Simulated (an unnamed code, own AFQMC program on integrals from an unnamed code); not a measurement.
# Ge2H4 (singlet): quantum Monte Carlo beside coupled cluster at twist about Ge1–Ge2 = 0.0°, 6-31G, part 3 of 3

unnamed code, Gaussian basis, and an in-house AFQMC program on its integrals; all values are calculated; 6-31G, frozen cores. Earlier steps stand in the parts before.

**19. Phaseless AFQMC, single-determinant trial on UHF**

It reads the integrals that the CCSD(T) run on this determinant wrote.

Run with:

```bash
$ afqmc ham --method phaseless --trial hf --walkers 120 --populations 1 --least-time 40 --time-step 0.005 --steps-per-block 20 --equilibration-blocks 112 --max-blocks 600 --target-error 0.00126 --factor-cut 1e-05 --start spin_pure --seed 5904 --taylor-order 6
```

Output:

```text
orbitals 38  electrons 6 6  factors 340 of 628
reference energy -4152.31612875 Eh
CCSD correlation -0.13860945 Eh in 13 cycles, weight of the determinant in the CISD state 0.7057
energy of the start -4152.324538 Eh
 block  time / (1/Eh)  mean weight  energy / Eh
     1     0.100  1.0003  -4152.343090
     2     0.200  1.0007  -4152.357383
     3     0.300  1.0008  -4152.371464
     4     0.400  1.0000  -4152.384716
     5     0.500  1.0006  -4152.395993
     6     0.600  1.0010  -4152.399967
     7     0.700  0.9999  -4152.410024
     8     0.800  1.0021  -4152.417756
     9     0.900  1.0005  -4152.426462
    10     1.000  1.0024  -4152.426604
    18     1.800  1.0007  -4152.440883
    35     3.500  0.9989  -4152.456402
    52     5.200  1.0008  -4152.450375
    69     6.900  0.9999  -4152.468005
    86     8.600  1.0006  -4152.482117
   103    10.300  0.9993  -4152.471537
   120    12.000  0.9996  -4152.450337
   137    13.700  1.0007  -4152.458497
   154    15.400  1.0000  -4152.454641
   171    17.100  0.9997  -4152.452114
   188    18.800  0.9990  -4152.451990
   205    20.500  0.9993  -4152.471745
   222    22.200  0.9991  -4152.458479
   239    23.900  0.9997  -4152.471651
   256    25.600  1.0000  -4152.451485
   273    27.300  1.0007  -4152.461223
   290    29.000  0.9982  -4152.460570
   307    30.700  1.0008  -4152.454659
   324    32.400  0.9998  -4152.469362
   341    34.100  1.0002  -4152.468399
   358    35.800  1.0017  -4152.460167
   375    37.500  0.9986  -4152.445831
   392    39.200  0.9990  -4152.458815
   409    40.900  0.9999  -4152.445927
   426    42.600  1.0002  -4152.462780
   443    44.300  0.9999  -4152.453867
   460    46.000  1.0004  -4152.468159
   477    47.700  0.9991  -4152.467468
   494    49.400  0.9990  -4152.473729
   511    51.100  1.0004  -4152.465179
   528    52.800  1.0000  -4152.440723
   545    54.500  0.9999  -4152.467032
   562    56.200  1.0010  -4152.454512
   579    57.900  1.0004  -4152.451285
   596    59.600  0.9999  -4152.455638
   613    61.300  0.9997  -4152.473362
   630    63.000  0.9984  -4152.461882
   647    64.700  0.9996  -4152.461446
   664    66.400  0.9998  -4152.459423
   681    68.100  1.0010  -4152.448890
   698    69.800  1.0006  -4152.452337
blocks merged  error / Eh  count
     1  0.000442  600
     2  0.000603  300
     4  0.000812  150
     8  0.001030  75
    16  0.001293  37
    32  0.001464  18
    64  0.001712  9
energy -4152.460125 +/- 0.001464 Eh
```

Energy -112994.1963 ± 0.0398 eV. Caveats: constraint bias not in the error.

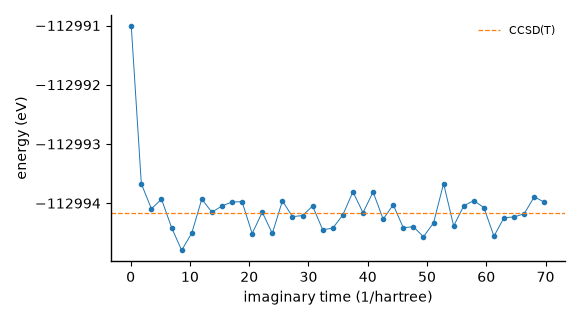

Block energies along the walk.

**20. Free-projection AFQMC, CISD trial on UHF**

It reads the integrals that the CCSD(T) run on this determinant wrote.

Run with:

```bash
$ afqmc ham --method free --trial cisd --walkers 60 --time-step 0.03 --max-blocks 80 --target-error 0.00042 --factor-cut 1e-05 --seed 2798 --times 0,0.21,0.42,0.81,1.2,1.8,2.4,3 --taylor-order 8
```

Output:

```text
orbitals 38  electrons 6 6  factors 340 of 628
reference energy -4152.31612875 Eh
CCSD correlation -0.13860945 Eh in 13 cycles, weight of the determinant in the CISD state 0.7057
repeat  energy at the last time / Eh  error
    10  -4152.458384  0.000795
    20  -4152.460146  0.000802
    30  -4152.460363  0.000692
    40  -4152.460761  0.000636
    50  -4152.460550  0.000572
    60  -4152.460679  0.000499
    70  -4152.460435  0.000464
    80  -4152.460288  0.000443
time / (1/Eh)  energy / Eh  error  mean overlap
  0.00  -4152.454725  0.000247  1.4162
  0.21  -4152.456825  0.000247  1.4070
  0.42  -4152.457593  0.000256  1.4116
  0.81  -4152.458507  0.000312  1.4179
  1.20  -4152.459348  0.000329  1.4246
  1.80  -4152.460083  0.000342  1.4246
  2.40  -4152.460344  0.000395  1.4251
  3.00  -4152.460288  0.000443  1.4567
energy -4152.460288 +/- 0.000443 Eh
```

Energy -112994.2008 ± 0.0120 eV. Caveats: remainder of the start not in the error; start is not spin pure.

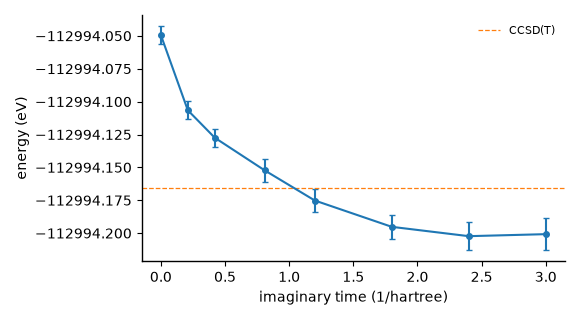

Energy against projection time, with error bars.

**21. Free-projection AFQMC, CISD trial on UHF (settings varied)**

It reads the integrals that the CCSD(T) run on this determinant wrote.

Run with:

```bash
$ afqmc ham --method free --trial cisd --walkers 200 --time-step 0.08 --max-blocks 30 --target-error 0.00084 --factor-cut 1e-05 --seed 930 --times 0.0,0.4,0.8,1.6,2.4 --taylor-order 4
```

Output:

```text
orbitals 38  electrons 6 6  factors 340 of 628
reference energy -4152.31612875 Eh
CCSD correlation -0.13860945 Eh in 13 cycles, weight of the determinant in the CISD state 0.7057
repeat  energy at the last time / Eh  error
    10  -4152.459781  0.000731
    20  -4152.460225  0.000450
time / (1/Eh)  energy / Eh  error  mean overlap
  0.00  -4152.454567  0.000234  1.4185
  0.40  -4152.456779  0.000256  1.4258
  0.80  -4152.458192  0.000361  1.4250
  1.60  -4152.459201  0.000431  1.4300
  2.40  -4152.459850  0.000412  1.4261
energy -4152.459850 +/- 0.000412 Eh
```

Energy -112994.1888 ± 0.0112 eV. Caveats: remainder of the start not in the error; start is not spin pure.

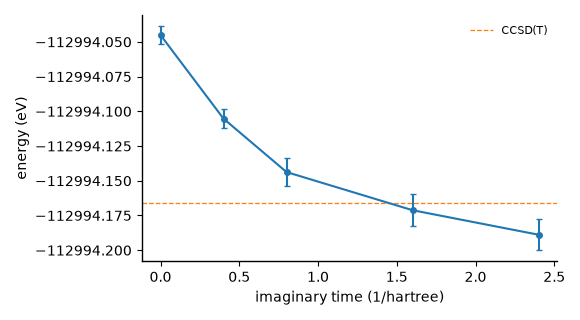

Energy against projection time, with error bars.

**22. Phaseless AFQMC, first-order trial on UHF (settings varied)**

It reads the integrals that the CCSD(T) run on this determinant wrote.

Run with:

```bash
$ afqmc ham --method phaseless --trial mp1 --walkers 10 --populations 1 --least-time 40 --time-step 0.0025 --steps-per-block 25 --equilibration-blocks 160 --max-blocks 960 --target-error 0.00084 --factor-cut 1e-05 --start determinant --seed 1900 --taylor-order 8
```

Output:

```text
orbitals 38  electrons 6 6  factors 340 of 628
reference energy -4152.31612875 Eh
CCSD correlation -0.13860945 Eh in 13 cycles, weight of the determinant in the CISD state 0.7057
energy of the start -4152.410500 Eh
 block  time / (1/Eh)  mean weight  energy / Eh
     1     0.062  0.9993  -4152.413113
     2     0.125  0.9994  -4152.414915
     3     0.188  1.0013  -4152.416634
     4     0.250  1.0005  -4152.419528
     5     0.312  1.0018  -4152.420072
     6     0.375  1.0006  -4152.421546
     7     0.438  0.9994  -4152.421936
     8     0.500  0.9997  -4152.422889
     9     0.562  0.9995  -4152.428030
    10     0.625  0.9990  -4152.428198
    29     1.812  0.9989  -4152.465752
    57     3.563  1.0007  -4152.448540
    85     5.312  1.0017  -4152.457711
   113     7.063  1.0007  -4152.454803
   141     8.812  1.0011  -4152.437603
   169    10.562  0.9999  -4152.453087
   197    12.312  1.0016  -4152.457852
   225    14.062  1.0000  -4152.455826
   253    15.813  0.9985  -4152.463003
   281    17.562  1.0004  -4152.453347
   309    19.312  0.9990  -4152.460800
   337    21.062  1.0000  -4152.455306
   365    22.812  1.0006  -4152.455099
   393    24.562  0.9973  -4152.444453
   421    26.312  0.9993  -4152.447843
   449    28.062  0.9997  -4152.442779
   477    29.813  0.9996  -4152.447202
   505    31.562  0.9999  -4152.448039
   533    33.312  1.0000  -4152.462203
   561    35.062  1.0006  -4152.452435
   589    36.812  0.9986  -4152.460975
   617    38.562  0.9996  -4152.463277
   645    40.312  0.9993  -4152.465844
   673    42.062  0.9997  -4152.465658
   701    43.812  0.9979  -4152.465957
   729    45.562  0.9983  -4152.457707
   757    47.312  0.9982  -4152.447640
   785    49.062  1.0002  -4152.457453
   813    50.813  1.0008  -4152.458528
   841    52.562  0.9998  -4152.456656
   869    54.312  1.0010  -4152.455988
   897    56.063  1.0008  -4152.459636
   925    57.812  1.0000  -4152.447040
   953    59.562  0.9993  -4152.452371
   981    61.312  1.0012  -4152.465847
  1009    63.062  0.9985  -4152.465820
  1037    64.812  0.9986  -4152.469348
  1065    66.562  1.0008  -4152.478377
  1093    68.312  1.0003  -4152.459316
blocks merged  error / Eh  count
     1  0.000272  960
     2  0.000370  480
     4  0.000499  240
     8  0.000643  120
    16  0.000817  60
    32  0.000937  30
    64  0.001038  15
energy -4152.457932 +/- 0.000937 Eh
```

Energy -112994.1367 ± 0.0255 eV. The run doesn't count as converged. Caveats: constraint bias not in the error; halves of the run differ.

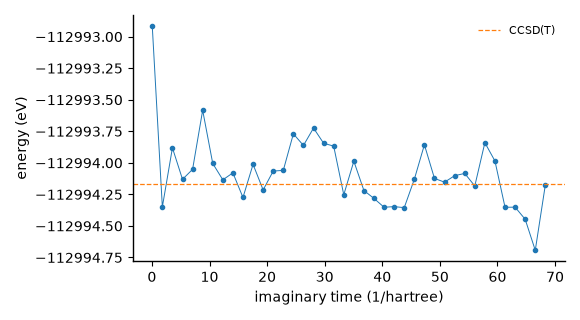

Block energies along the walk.

**23. AFQMC on the ladder**

On the RHF determinant, counted from CCSD(T) (a yardstick, not exact):

| level | energy (eV) | from CCSD(T) (kJ/mol) | statistical error (kJ/mol) |
| --- | --- | --- | --- |
| HF | -112989.9773 | +406.3 |  |
| MP2 | -112993.0765 | +107.2 |  |
| CCSD | -112994.0778 | +10.6 |  |
| CCSD(T) | -112994.1878 | 0.0 |  |
| Phaseless AFQMC, CISD trial, step 0.005, 60 walkers | -112994.2223 | -3.3 | 1.0 |
| Phaseless AFQMC, single-determinant trial, step 0.005, 120 walkers | -112994.0522 | +13.1 | 3.9 |
| Free-projection AFQMC, CISD trial, step 0.03, 60 walkers | -112994.2111 | -2.2 | 1.0 |
| Free-projection AFQMC, CISD trial, step 0.08, 200 walkers | -112994.2100 | -2.1 | 0.5 |
| Phaseless AFQMC, first-order trial, step 0.0025, 10 walkers | -112994.1792 | +0.8 | 2.7 |

On the UHF determinant, counted from CCSD(T) (a yardstick, not exact):

| level | energy (eV) | from CCSD(T) (kJ/mol) | statistical error (kJ/mol) |
| --- | --- | --- | --- |
| HF | -112990.2780 | +375.1 |  |
| MP2 | -112992.8460 | +127.4 |  |
| CCSD | -112994.0497 | +11.2 |  |
| CCSD(T) | -112994.1661 | 0.0 |  |
| Phaseless AFQMC, CISD trial, step 0.005, 60 walkers | -112994.2283 | -6.0 | 1.0 |
| Phaseless AFQMC, single-determinant trial, step 0.005, 120 walkers | -112994.1963 | -2.9 | 3.8 |
| Free-projection AFQMC, CISD trial, step 0.03, 60 walkers | -112994.2008 | -3.3 | 1.2 |
| Free-projection AFQMC, CISD trial, step 0.08, 200 walkers | -112994.1888 | -2.2 | 1.1 |

The functionals' totals stand on their own zeros and serve differences with other points: PBE -113063.421 eV; r2SCAN -113079.798 eV; PBE0 -113066.655 eV; B3LYP -113083.642 eV; wB97M-V -113074.106 eV; B2PLYP -113057.363 eV.

**24. Summary of results**

What follows sums up all 3 parts.

| quantity | value |
| --- | --- |
| Phaseless AFQMC, CISD trial on RHF from CCSD(T) | -3.3 ± 1.0 kJ/mol |
| Phaseless AFQMC, single-determinant trial on RHF from CCSD(T) | +13.1 ± 3.9 kJ/mol |
| Free-projection AFQMC, CISD trial on RHF from CCSD(T) | -2.2 ± 1.0 kJ/mol |
| Phaseless AFQMC, CISD trial on UHF from CCSD(T) | -6.0 ± 1.0 kJ/mol |
| Phaseless AFQMC, single-determinant trial on UHF from CCSD(T) | -2.9 ± 3.8 kJ/mol |
| Free-projection AFQMC, CISD trial on UHF from CCSD(T) | -3.3 ± 1.2 kJ/mol |

In words: On RHF the phaseless walk with the CISD trial lies -3.3 kJ/mol from CCSD(T), 3 times its error bar. A single-determinant trial moves the result by +16.4 kJ/mol. Free projection has no constraint; at the last time it gives -2.2 ± 1.0 kJ/mol. On UHF the phaseless walk with the CISD trial lies -6.0 kJ/mol from CCSD(T), 6 times its error bar. Free projection has no constraint; at the last time it gives -3.3 ± 1.2 kJ/mol, and from a start that isn't spin pure other spins can mix in. Error bars are statistical and leave out the constraint, the time step and what remains of the start.
